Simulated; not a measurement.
# Single-point calculation of C3H6AlIn (charge −1)

- system: C3H6AlIn, charge −1, multiplicity 3
- method: UKS PBE0/ANO-RCC-VTZP

The geometry comes from this level: PBE0-D4/def2-TZVP.

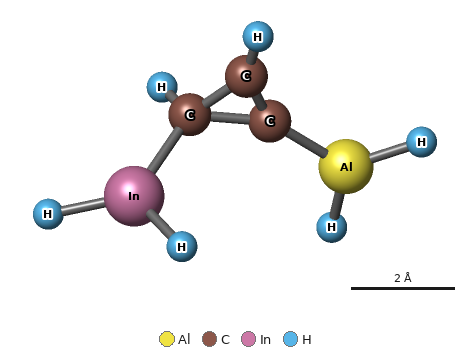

The structure (ball-and-stick view, seen at a tilt). Sticks mark near contacts.

## Input
```yaml
crystal:
  periodic: [false, false, false]
  atoms:
    - {symbol: Al, position_ang: [-1.787087, 1.629620, 0.367668]}
    - {symbol: C, position_ang: [-0.639114, 0.120146, 0.613676]}
    - {symbol: C, position_ang: [0.111330, -0.603832, 1.389068]}
    - {symbol: C, position_ang: [0.142149, -1.092497, -0.006702]}
    - {symbol: In, position_ang: [1.781581, -0.731812, -1.344028]}
    - {symbol: H, position_ang: [-2.172105, 2.509849, 1.626651]}
    - {symbol: H, position_ang: [-2.320033, 1.962936, -1.085959]}
    - {symbol: H, position_ang: [0.488683, -0.774910, 2.385505]}
    - {symbol: H, position_ang: [-0.451731, -1.985805, -0.211911]}
    - {symbol: H, position_ang: [2.582393, 0.795924, -1.144164]}
    - {symbol: H, position_ang: [2.263926, -1.829617, -2.589804]}
basis:
  gaussian: {orbitals: ANO-RCC-VTZP}
total_charge: -1
magnetization: {spin_polarized: true, initial_magnetization: 2}
hamiltonian: {xc: {name: PBE0}}
output: {forces: true}
```

Machine: 4 threads of Arm Neoverse V2, 23 GiB of memory available, shared host.

Launched with:
```bash
dft run in.yaml --threads 4 --pin off --events-out ev --progress --plain --max-ram 10444MiB
```

## Log
```
Error: a molecule whose nuclei and cores have a total charge of 86 cannot have a net charge of -1 together with 2 unpaired electrons
```

## What the run reported

```json
{"quantity": "outcome", "value": "refused by the program"}
```

## Diagnosis

This input holds a deliberate fault: the charge and multiplicity don't fit the number of electrons. The program refused the input: “a molecule whose nuclei and cores have a total charge of 86 cannot have a net charge of -1 together with 2 unpaired electrons”

Run time: the run behind this (11 atoms in its input) lasted 0.05 s of wall time on 4 threads of Arm Neoverse V2. The machine was shared with other jobs. The program was a development build.
